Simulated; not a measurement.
# AlGaAs2: what a guessed cell relaxes into, part 2 of 2

The task: take a trial cell of AlGaAs2 to zero force and stress.

DFT PBE, scalar-relativistic, plane waves, PAW. The steps go on from the part before.

### 4 Final relaxation

The end of the coarse run is made exact in the group found at a tolerance of 0.06 Å and reduced to its primitive cell.

input.yaml

```yaml
crystal:
  lattice:
    - [4.0791024633, 0.0, 0.0]
    - [0.0, 4.0791024633, 0.0]
    - [0.0, 0.0, 5.6721086058]
  atoms:
    - { symbol: Al, position: [0.0, 0.0, 0.0] }
    - { symbol: Ga, position: [0.5, 0.5, 0.5] }
    - { symbol: As, position: [0.5, 0.0, 0.2480367224] }
    - { symbol: As, position: [0.0, 0.5, 0.7519632776] }
basis:
  ecutwfc: 420
kpoints:
  mp_grid: { grid: [8, 8, 6] }
hamiltonian:
  xc: pbe
scf:
  occupations: { method: gaussian, width: 0.02 }
output:
  forces: true
  stress: true
  eigenvalues: true
relax:
  adjacent_minimum: "off"
  f_tol: 0.01
  max_steps: 80
  cell: { stress_tol: 0.05 }
```

Started as:

```bash
$ dft run input.yaml --threads 1 --pin off --max-ram 2560MiB --backend cpu --events-out ev --progress --plain --runs-dir out
```

Log, shortened:

```text
Warning: RAYON_NUM_THREADS=1 ignored (pool sized by the plan → 1); use --threads N
[...]
Pseudopotentials: kind: paw
Pseudopotential: Al, paw, valence charge 3, recommended cutoff 420 eV (normal), Al.paw
Pseudopotential: Ga, paw, valence charge 13, recommended cutoff 420 eV (normal), Ga.paw
Pseudopotential: As, paw, valence charge 15, recommended cutoff 420 eV (normal), As.paw
Functional definition: PBE
[...]
Crystal: 4 atoms, lattice volume = 94.379 Å³
Basis set: ecut = 420 eV, 1859 PW (Γ), exchange–correlation on 60×60×80 points (8 copies of the dense FFT grid, shifted against one another)
Bands: 28, of which v1, the nominal top of the filled ones, is band 23 counted from 1 (22 counted from 0)
Symmetry: 8 space group operations
Space group: P-4m2 (ITA 115), of the structure as read, at distance tolerance 4.6e-5 Å
k-points: 60 of 384 (time reversal used)
[...]
  atom   3  As     0.00000000    -0.00000000     0.00889630
  atom   4  As     0.00000000    -0.00000000    -0.00889630
[...]
--- Stress (GPa, compression-positive) ---
        0.009073       0.000000       0.000000
        0.000000       0.009073       0.000000
        0.000000       0.000000      -0.029559
  P = ⅓ Tr σ = -0.0038 GPa (-0.038 kbar)
--- Band table (eV; the first three rows and the last of 60) ---
[...]
--- Relaxed structure (2 steps of the walk, 2 accepted, 1 SCFs on fresh bases) ---
  F+E_penalty+E_count = -14034.45977349 eV   max|allowed force component| = 8.896e-3 eV/Å   (the final SCF, on the basis selected at the relaxed cell)
  cell:  # Å, volume = 94.4340 Å³
    - [4.058397187617374, 0.0, 1.3803964429711641e-33]
    - [0.0, 4.058397187617374, 0.0]
    - [1.919480722545558e-33, 0.0, 5.733492400487698]
  atoms:
    - { symbol: Al, position: [-9.58123423664169e-35, 0.0, -9.557311467704061e-21] }
    - { symbol: Ga, position: [0.5, 0.5, 0.5000000000000001] }
    - { symbol: As, position: [0.5, 0.0, 0.24829296477633198] }
    - { symbol: As, position: [-1.383238821459387e-36, 0.5, 0.7517070352236683] }
```

It took 43 s on 1 thread of Intel Xeon at 2.70GHz, shared host; peak memory 0.46 GiB.

Step by step:

```
step  energy from step 1 (eV/cell)  largest force component (eV/Å)  pressure (GPa)  volume (Å³)
   1                        0.0000                          0.0136            0.03        94.38
   2                       -0.0025                          0.0089            0.00        94.43
   3                       -0.0025                          0.0089            0.00        94.43
```

Step 1 is the start. Step 3 repeats the geometry before it on a plane-wave basis chosen anew for that cell, so its energy need not be comparable with the rows above.

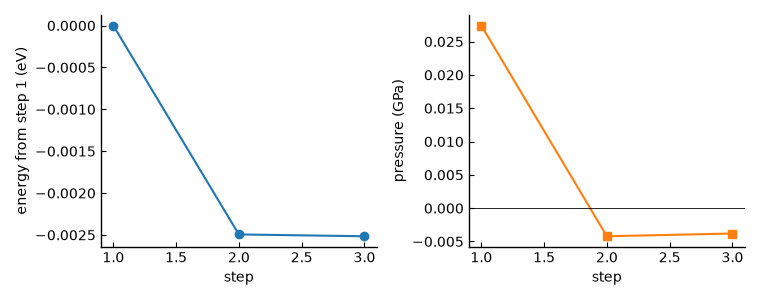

Energy and pressure along the relaxation.

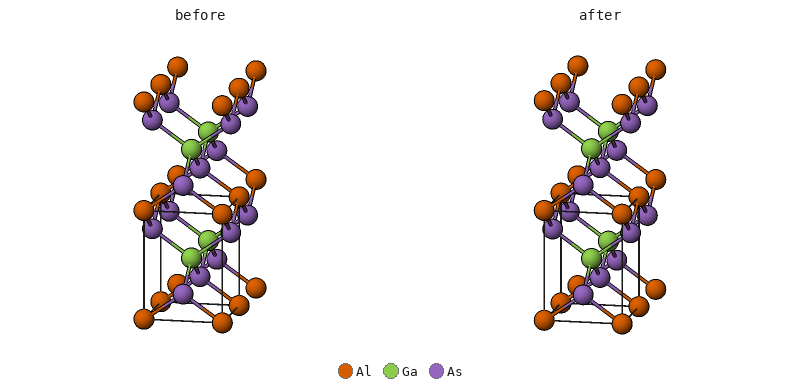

The structure before (left) and after (right) the relaxation, drawn at the same scale. The change is too small to see at this scale.

|  | before | after | change |
| --- | --- | --- | --- |
| a (Å) | 4.079 | 4.058 | -0.5 % |
| b (Å) | 4.079 | 4.058 | -0.5 % |
| c (Å) | 5.672 | 5.733 | +1.1 % |
| volume (Å³/atom) | 23.59 | 23.61 | +0.1 % |
| shortest distance (Å) | 2.478 | 2.479 | 0.0 % |
| space group (0.01 Å) | P-4m2 | P-4m2 | same |

The run keeps the 8 symmetry operations of the start, so it could not have lowered the symmetry.

### 5 Changing settings: n_extra_bands 2

input.yaml

```yaml
crystal:
  lattice:
    - [4.0583971876, 0.0, 0.0]
    - [0.0, 4.0583971876, 0.0]
    - [0.0, 0.0, 5.7334924005]
  atoms:
    - { symbol: Al, position: [0.0, 0.0, 0.0] }
    - { symbol: Ga, position: [0.5, 0.5, 0.5] }
    - { symbol: As, position: [0.5, 0.0, 0.2482929648] }
    - { symbol: As, position: [0.0, 0.5, 0.7517070352] }
basis:
  ecutwfc: 420
kpoints:
  mp_grid: { grid: [8, 8, 6] }
hamiltonian:
  xc: pbe
scf:
  occupations: { method: gaussian, width: 0.02 }
  n_extra_bands: 2
output:
  forces: true
  eigenvalues: true
  stress: true
```

Started as:

```bash
$ dft run input.yaml --threads 1 --pin off --max-ram 2560MiB --backend cpu --events-out ev --progress --plain --runs-dir out
```

Log, shortened:

```text
Warning: RAYON_NUM_THREADS=1 ignored (pool sized by the plan → 1); use --threads N
scf.n_extra_bands = 2 over 23 filled bands (N_el = 46.0): the run solves 25 bands
[...]
[... 5 set-up lines as earlier in the session ...]
[...]
Crystal: 4 atoms, lattice volume = 94.434 Å³
Basis set: ecut = 420 eV, 1875 PW (Γ), exchange–correlation on 60×60×80 points (8 copies of the dense FFT grid, shifted against one another)
Bands: 25, of which v1, the nominal top of the filled ones, is band 23 counted from 1 (22 counted from 0)
[... 2 set-up lines as earlier in the session ...]
k-points: 60 of 384 (time reversal used)
[...]
SCF iter   1: F=—  HF=-14034.462168 eV  |F-HF|=—  |Δ(HF+E_count)|=         —  Δρ=1.75e-3  dr2=5.71e-3  ethr=1.77e-3  ⟨swp⟩=6.1  Hψ=6397  notcnv=0
[...]
SCF iter   7: F=-14034.459773 eV  HF=-14034.459773 eV  |F-HF|=1.79e-7  |Δ(HF+E_count)|=   3.33e-7  Δρ=9.33e-6  dr2=6.36e-8  ethr=2.17e-10  ⟨swp⟩=3.0  Hψ=7055  notcnv=0
[...]
SCF converged after 7 iterations
Free energy (F): -14034.459773 eV
[...]
E sigma→0 (E₀):  -14034.459773 eV
Fermi energy:    7.189143 eV
[...]
--- Forces (eV/Å), atoms counted from 1 ---
  atom   1  Al     0.00000000     0.00000000     0.00000000
  atom   2  Ga     0.00000000     0.00000000     0.00000000
  atom   3  As     0.00000000     0.00000000     0.00891003
  atom   4  As    -0.00000000     0.00000000    -0.00891003
[...]
--- Stress (GPa, compression-positive) ---
        0.008676       0.000000      -0.000000
        0.000000       0.008676       0.000000
       -0.000000       0.000000      -0.029947
  P = ⅓ Tr σ = -0.0042 GPa (-0.042 kbar)
--- Band table (eV; the first three rows and the last of 60) ---
[... band rows left out ...]
[...]
```

Wall time 15 s (1 thread of Intel Xeon at 2.70GHz, shared host); peak memory 0.42 GiB.

| run | ending | energy change | pressure (GPa) | gap (eV) | force (eV/Å) | cycles | time |
| --- | --- | --- | --- | --- | --- | --- | --- |
| step 4 | converged | 0 | 0.0 | 0.86 | 0.01 | - | 43 s |
| variant | converged | 0.0 meV/atom | 0.0 | 0.86 | 0.01 | 7 | 15 s |

With the changed band count the energy agrees within 0.5 meV/atom.

### 6 Summary of results

This closing draws on all 2 parts. Changes of volume or cell count from the first structure of part 1.

| quantity | value |
| --- | --- |
| symmetry at the end (tolerance 0.02 Å) | space group P-4m2 (No. 115) |
| conventional cell | a = 4.058 Å, b = 4.058 Å, c = 5.733 Å, α = 90.00°, β = 90.00°, γ = 90.00° |
| volume | 23.61 Å³/atom |
| energy over the elements | -0.42 eV/atom |
| gap on the mesh | 0.86 eV |

What this shows: The space group P-4m2 (No. 115) is kept, and the volume per atom grows by 15.3 % from the first guess. A negative formation energy is needed for stability but isn't enough; other structures and compounds were not set against it here. No finished test with a distortion of lower symmetry is shown, so the end may be a saddle point.
